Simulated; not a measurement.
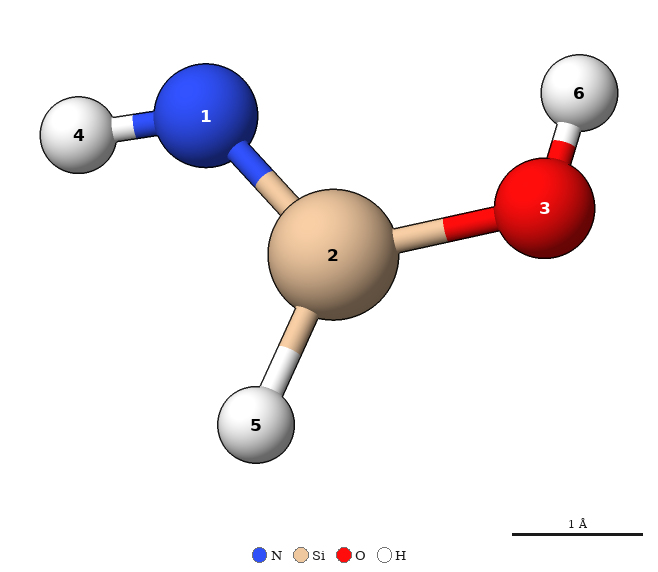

Figure made from data computed with an electronic-structure code.

Orthographic view with a scale bar. Geometry: moved along internal coordinates away from the minimum.

Reconstruct the coordinates (Å) as seen: x to the right, y up, z towards the viewer, origin at the mean of the atomic positions.

```xyz
6
H3NOSi
N   -0.98   0.69  -0.48
Si   0.00  -0.38   0.14
O    1.63  -0.02   0.39
H   -1.96   0.54  -0.66
H   -0.59  -1.69   0.48
H    1.90   0.86   0.13
```

The PBE-D4/def2-TZVPP run behind this (6 atoms in its input) took 1.6 s of wall time on 2 threads (processor not recorded). The program was a development build.
